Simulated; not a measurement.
In doubt: masses and optical values from hybrid runs of this build are listed as unsure (in some of the runs), which bears on the screening that GW takes from such a start.

System: WSe2 (2H monolayer).

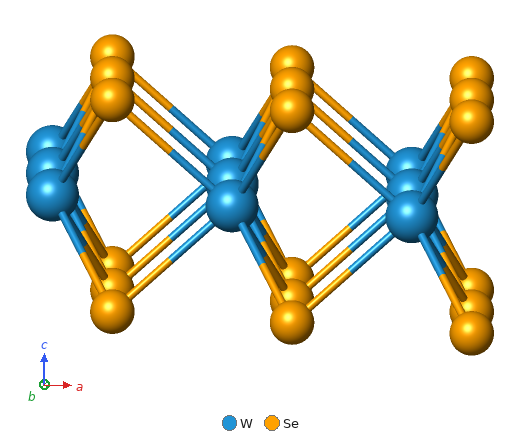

The structure (tungsten blue, selenium orange). 3×3×1 cells are drawn.

The cell holds 3 atoms: 1 W and 2 Se. Cell: a = 3.285 Å, b = 3.285 Å, c = 29.900 Å, α = 90.0°, β = 90.0°, γ = 120.0°. Vacuum lies along c.

```xyz
3
Lattice="3.2850 0.0000 0.0000 -1.6425 2.8449 0.0000 0.0000 0.0000 29.9000" Properties=species:S:1:pos:R:3
W     0.0000    1.8966   14.9500
Se    1.6425    0.9483   16.6348
Se    1.6425    0.9483   13.2652
```

The structure was relaxed with PBE-D3(BJ). The runs that relaxed it are not among those shown. Spin-orbit coupling is left out unless a run names it. PAW set soft_1, made with PBE.

Gaps computed with an electronic-structure code without a self-energy: HSE06 2.15 eV.

Question: Estimate the G0W0@HSE06 gap with 9×9×1 mesh, 251 empty bands, screening to 54 eV, default PAW files.

About 2.65 eV: on its mesh the run moves the gap from 2.15 eV by +0.51 eV. Bands and cutoff are finite, so the gap is not at the basis limit. The miss can reach some tenths of an eV and take either sign; the mesh is an error of its own. The mesh in the plane is coarse for a sheet; gap and any exciton binding can still move on denser ones. The many-body steps are scalar-relativistic: spin-orbit coupling is not in them.

Measured cost of the runs behind these results (HSE06, WSe2, 3 atoms, cutoff 420 eV), all on 1 × NVIDIA H100 80GB HBM3 (shared by up to 6 runs) with 3 threads of AMD EPYC 7R13 (Zen 3), shared host:

| run | k-mesh | empty bands | screening cutoff | frequencies | wall time |
| --- | --- | --- | --- | --- | --- |
| SCF and bands | 6×6×1 | – | – | – | 28 s |
| G0W0 | 9×9×1 | 251 | 54 eV | contour deformation | 2 min |

[Paths, hosts, dates, memory and timing lines, banners, echoed tables and standing remarks are left out of the program output.]

[Logs are printed without paths, hosts, clocks, repeated set-up lines and the standing remarks that a program may print on its own settings, such as how far it seeks lower states.]

[Runs of the session that timed out or met a known fault of the program may be left out.]

[Cells called generated may have been cut or substituted from an entry of the Crystallography Open Database or the Materials Project.]

[Hosts, paths, dates, database ids (printed as entryN), source tags and the programs' standing remarks are cut or masked in the printed files.]
